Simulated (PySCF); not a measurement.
## Electronic structure of C₅H₉BO₃S in real space

The calculation's input:

```
{"job": {"kind": "nmr", "xc": "PBE0", "basis": "pcSseg-1"}, "charge": 0, "multiplicity": 1}
C      1.993611     1.187502    -0.169571
S      2.848956    -0.426947     0.074909
O      4.063545    -0.127146     0.839192
C      1.630483    -1.069022     1.354697
C      0.310160    -1.125291     0.799337
C     -0.768983    -1.123313     0.273996
C     -2.067118    -1.082280    -0.362629
B     -2.299739     0.243637    -1.235155
O     -3.531119     0.425932    -1.764117
O     -1.271174     1.107757    -1.408207
H      0.978443     0.991361    -0.497095
H      2.007212     1.741409     0.762940
H      2.541504     1.735495    -0.929373
H      1.996635    -2.056448     1.639261
H      1.692830    -0.397007     2.210967
H     -2.845493    -1.158593     0.400178
H     -2.174468    -1.960632    -1.004427
H     -3.680383     1.210769    -2.292799
H     -1.434706     1.892069    -1.934195
```

Run with:

```sh
OMP_NUM_THREADS=1 python probes_run.py task.json out
```

Geometry: GFN2-xTB.

These are results of PySCF 2.14.0, PBE0/pcSseg-1, SCF density, gas phase, non-relativistic, not measurements.

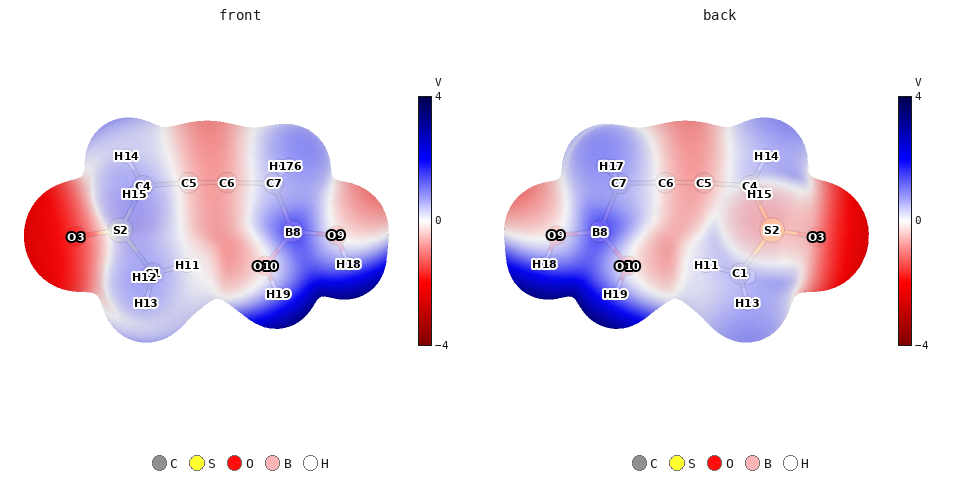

Figure 1. The molecular electrostatic potential painted on the density surface at 0.002 e/bohr³, seen from the front and from behind; the colour scale runs from red (negative) to blue (positive).

**Where is the surface potential most negative and most positive?**

The most negative region (about −2.3 V) lies over O3, the most positive (about +3.3 V) over H18 and H19. O3 is a likely acceptor of a hydrogen bond.

**What dipole moment does the calculation give?**

Its dipole moment is 6.65 D.

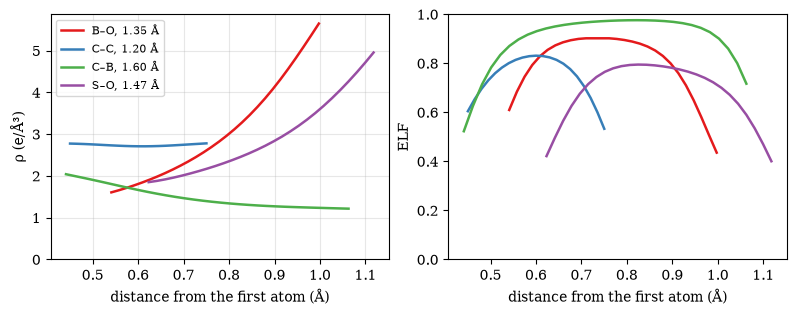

Figure 2. Total electron density and ELF along straight lines between neighbouring atoms. The curves leave out the atomic cores.

**Compare the contacts.**

B–O (1.35 Å): the density is about 2.2 e/Å³ at the midpoint; the ELF peaks at about 0.90 between the atoms: a polar covalent bond.
C–C (1.20 Å): ρ is about 2.7 e/Å³ halfway; the ELF peaks at about 0.85 between the atoms; a multiple bond.
C–B (1.60 Å): the density is about 1.3 e/Å³ at the midpoint; the ELF peaks at about 1 between the atoms (a shared electron pair).
S–O (1.47 Å): ρ at the midpoint is about 2.1 e/Å³; the ELF peaks at about 0.80 between the atoms, as expected for a short, strongly polar bond.

The PBE0/pcSseg-1 NMR shielding run behind this (19 atoms in its input) took 1.7 min of wall time on one thread of Arm Neoverse N1, with a peak memory of 0.99 GiB. The host was shared with other jobs.
